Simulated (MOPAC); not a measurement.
**CH5OSSi (SMILES CO[SiH]S) at PM7**

Aim: the vertical ionisation energy of CH5OSSi at PM7, from 2 runs. 

Program for the calculation: MOPAC 23.2.5.

20 further runs of the same task are left out: 20 set aside as unsound or not needed.

**1. The molecule**

CH5OSSi: 9 atoms, total charge 0, spin state doublet. SMILES: `CO[SiH]S`. The shape was relaxed beforehand at PM7. This is one conformer, not always the lowest.

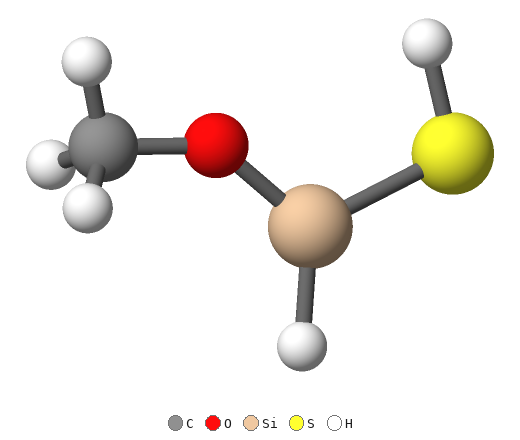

The structure, seen from a chosen angle (carbon grey, oxygen red, silicon light orange, sulfur yellow, hydrogen white).

**2. The harmonic vibrations at PM7**

File ch5ossi.mop:

```
DOUBLET FORCE UHF THERMO PM7 THREADS=1 AUX(PRECISION=6)
CH5OSSi charge 0
CO[SiH]S
C -1.399169 1 0.559175 1 0.547851 1
O -0.071687 1 0.181815 1 0.313946 1
Si 0.767999 1 -0.689367 1 -0.666407 1
S 2.801969 1 -0.457585 1 -0.563368 1
H -1.364643 1 1.087934 1 1.517048 1
H -1.739615 1 1.243473 1 -0.244850 1
H -2.056781 1 -0.319995 1 0.620083 1
H 0.190815 1 -1.630499 1 -1.593780 1
H 2.909352 1 0.456322 1 0.435748 1
```

Command:

```
$ mopac ch5ossi.mop
```

ch5ossi.out:

```text
MOPAC v23.2.5
PM7 CALCULATION RESULTS
[...]
           Empirical Formula: C H5 O Si S  =     9 atoms
      MOLECULAR POINT GROUP   :   C1
[...]
 DIPOLE           X         Y         Z       TOTAL
 POINT-CHG.    -2.367     0.478    -0.058     2.415
 HYBRID        -0.478    -1.209     0.094     1.303
 SUM           -2.845    -0.731     0.036     2.937
          GRADIENT NORM =   0.02813
[...]
          ZERO POINT ENERGY      34.132 KCAL/MOL
[...]
 FREQUENCY            25.64         C 1 -- H 7         +27.4% (999.0%)     23.9%
[...]
 FREQUENCY            61.62         C 1 -- H 5         +27.2% (735.4%)      2.8%
[...]
 FREQUENCY          2475.69         S 4 -- H 9         +99.9% (100.0%)     99.9%
[...]
 FREQUENCY          2639.22         C 1 -- H 6         +65.1% ( 83.6%)     99.6%
[...]
 FREQUENCY          2639.54         C 1 -- H 5         +51.6% ( 74.4%)     98.6%
[...]
 FREQUENCY          2730.60         C 1 -- H 5         +36.4% ( 57.9%)     96.5%
[...]
   TEMP. (K)   PARTITION FUNCTION   H.O.F.    ENTHALPY  HEAT CAPACITY ENTROPY
                                   KCAL/MOL   CAL/MOLE    CAL/K/MOL  CAL/K/MOL
 298.00  VIB.     0.3973D+03                  2871.1009    15.8517    21.5272
         ROT.     0.1017D+06                   888.2803     2.9808    25.8936
         INT.     0.4042D+08                  3759.3812    18.8325    47.4208
         TRA.     0.8698D+27                  1480.4672     4.9680    39.5057
         TOT.                      -69.941    5239.8484    23.8005    86.9265
 200.00  VIB.     0.7199D+02                  1498.5140    12.1460    15.9910
         ROT.     0.5594D+05                   596.1613     2.9808    24.7049
[...]
           FORCE CONSTANT IN CARTESIAN COORDINATES (Millidynes/A)
    ATOM   CHEMICAL       X               Y               Z
   NUMBER   SYMBOL  FORCE CONSTANT  FORCE CONSTANT  FORCE CONSTANT
      1       C        7.001111        6.042995        6.050308
      2       O        8.688118        2.102918        0.444297
      3      Si        5.747666        5.629802        0.618148
      4       S        2.804722        3.710135        0.153029
      5       H        1.061531        3.660163        0.636385
      6       H        1.227950        0.901455        3.213123
      7       H        1.277536        1.646820        2.419815
      8       H        0.297502        3.075182        0.171715
      9       H        0.398303        3.367897        0.054184
[...]
 * JOB ENDED NORMALLY *
[...]
```

Run time: 0.57 s. Hardware: 1 thread of Arm Neoverse N1, shared host.

**3. The singlet cation: a single-point energy at PM7**

File job.mop:

```
PM7 1SCF CHARGE=1 DISP THREADS=1 AUX(PRECISION=6)
CH5OSSi

C     -1.399169 +1     0.559175 +1     0.547851 +1
O     -0.071687 +1     0.181815 +1     0.313946 +1
Si     0.767999 +1    -0.689367 +1    -0.666407 +1
S      2.801969 +1    -0.457585 +1    -0.563368 +1
H     -1.364643 +1     1.087934 +1     1.517048 +1
H     -1.739615 +1     1.243473 +1    -0.244850 +1
H     -2.056781 +1    -0.319995 +1     0.620083 +1
H      0.190815 +1    -1.630499 +1    -1.593780 +1
H      2.909352 +1     0.456322 +1     0.435748 +1
```

Command:

```
$ mopac job.mop
```

job.out, cut to the lines that bear on the results:

```text
MOPAC v23.2.5
PM7 CALCULATION RESULTS
[...]
           Empirical Formula: C H5 O Si S  =     9 atoms
      MOLECULAR POINT GROUP   :   C1
[...]
     SCF FIELD WAS ACHIEVED
[...]
                              SUM =        113.36214 KCAL/MOL = FINAL HEAT OF FORMATION
          TOTAL ENERGY            =       -757.06135 EV
          ELECTRONIC ENERGY       =      -2177.46566 EV
          CORE-CORE REPULSION     =       1420.40431 EV
          COSMO AREA              =        128.51 SQUARE ANGSTROMS
          COSMO VOLUME            =        117.30 CUBIC ANGSTROMS
          IONIZATION POTENTIAL    =         14.879093 EV
          HOMO LUMO ENERGIES (EV) =        -14.879 -7.357
          NO. OF FILLED LEVELS    =         12
          MOLECULAR WEIGHT        =         93.1954         POINT GROUP:  C1
[...]
              NET ATOMIC CHARGES AND DIPOLE CONTRIBUTIONS
  ATOM NO.   TYPE          CHARGE      No. of ELECS.   s-Pop       p-Pop       d-Pop
    1          C          -0.067240        4.0672     1.09234     2.97490
    2          O          -0.491599        6.4916     1.69544     4.79616
    3         Si           0.520692        3.4793     0.90479     2.34990     0.22462
    4          S           0.212514        5.7875     1.85046     3.81662     0.12041
    5          H           0.176213        0.8238     0.82379
    6          H           0.158014        0.8420     0.84199
    7          H           0.154299        0.8457     0.84570
    8          H           0.150130        0.8499     0.84987
    9          H           0.186977        0.8130     0.81302
 DIPOLE           X         Y         Z       TOTAL
 POINT-CHG.    -0.556    -0.725    -1.101     1.431
 HYBRID        -0.137     0.702     0.824     1.091
 SUM           -0.693    -0.023    -0.276     0.747
[...]
 * JOB ENDED NORMALLY *
[...]
```

Run time: 0.04 s. Hardware: 1 thread of Arm Neoverse N1, shared host.

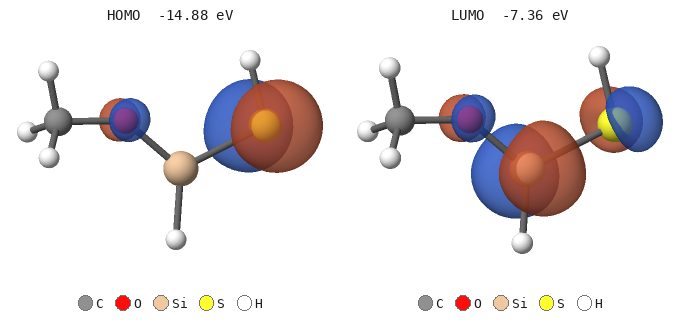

Frontier orbitals of this run, surfaces at ±0.2 Å^-3/2.

**4. Outcome**

Level: PM7.

| quantity | value |
| --- | --- |
| run 2, PM7: heat of formation | -69.9 kcal/mol |
| run 2, PM7: lowest harmonic wavenumber | 26 cm⁻¹ |
| run 2, PM7: highest harmonic wavenumber | 2731 cm⁻¹ |
| run 2, PM7: zero-point energy | 142.8 kJ/mol |
| singlet cation: total energy | -27.82149 Eh |
| singlet cation: HOMO energy | -14.88 eV |
| singlet cation: LUMO energy | -7.36 eV |
| singlet cation: HOMO–LUMO gap | 7.52 eV |
| singlet cation: dispersion energy | -1.60 kJ/mol |
| singlet cation: heat of formation | 113.4 kcal/mol |
| vertical ionisation energy (to the singlet cation) | 7.949 eV |

In words: Removing an electron at fixed nuclei costs 7.95 eV (767 kJ/mol). Only the singlet of the ionised species was computed; a triplet could lie lower. All 21 modes (run 2, PM7) are real, though the softest (26 cm⁻¹) is within numerical noise.
